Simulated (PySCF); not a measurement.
```xyz
14
charge 0, multiplicity 1
Al    0.1267   -0.0981    0.0927
C    -0.3606   -0.6567    1.8932
H    -0.4447   -1.7555    1.9521
H    -1.3243   -0.2317    2.2145
H     0.4031   -0.3607    2.6318
C     1.7674   -0.5246   -0.8658
H     1.7727   -0.1238   -1.8912
H     1.9129   -1.6163   -0.9291
H     2.6501   -0.1199   -0.3424
B    -1.3437    1.1203   -0.9699
H    -2.3809    1.4204   -0.4254
H    -1.1225    1.4959   -2.0979
H    -1.2842   -0.1615   -0.9848
H    -0.3912    1.5682   -0.2346
```

Work out the structure from the coordinates.

It has 14 atoms: 2 carbon, 10 hydrogen, 1 aluminium and 1 boron (C2H10AlB). Coordination, clear cases only: 2 C tetrahedral.

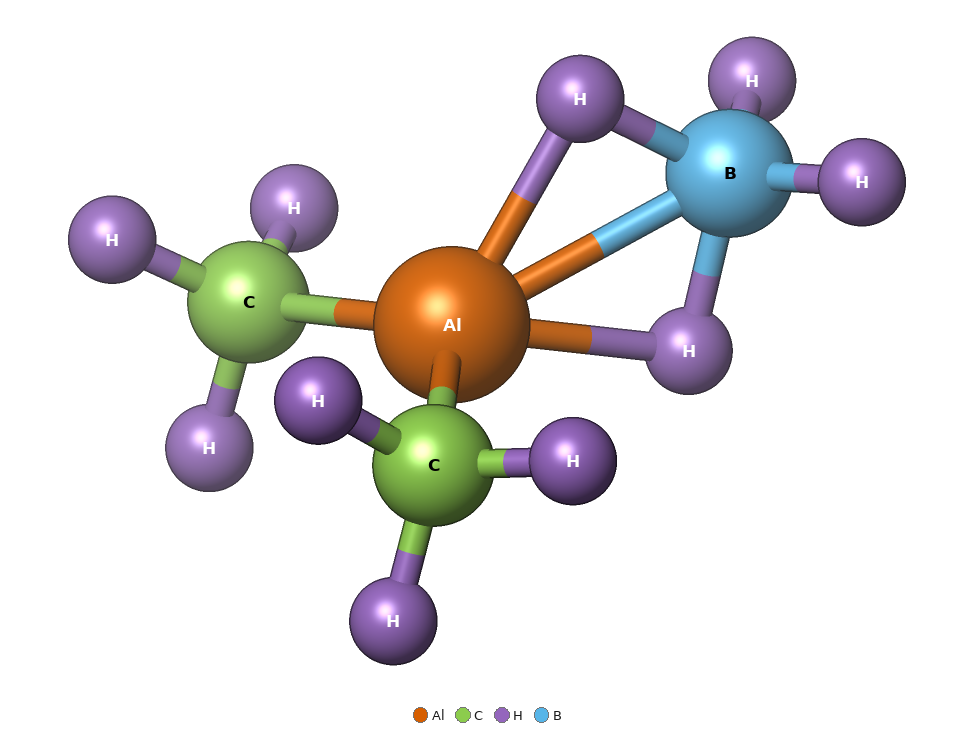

Simulated data, not a measurement (program: PySCF).

Cost: the PBE/pcSseg-1 Al:pcSseg-2 NMR shielding run behind this (14 atoms in its input) needed 15 s (wall time) on one thread of Arm Neoverse V1, with a peak memory of 0.66 GiB. The host was shared with other jobs, which can slow a run.
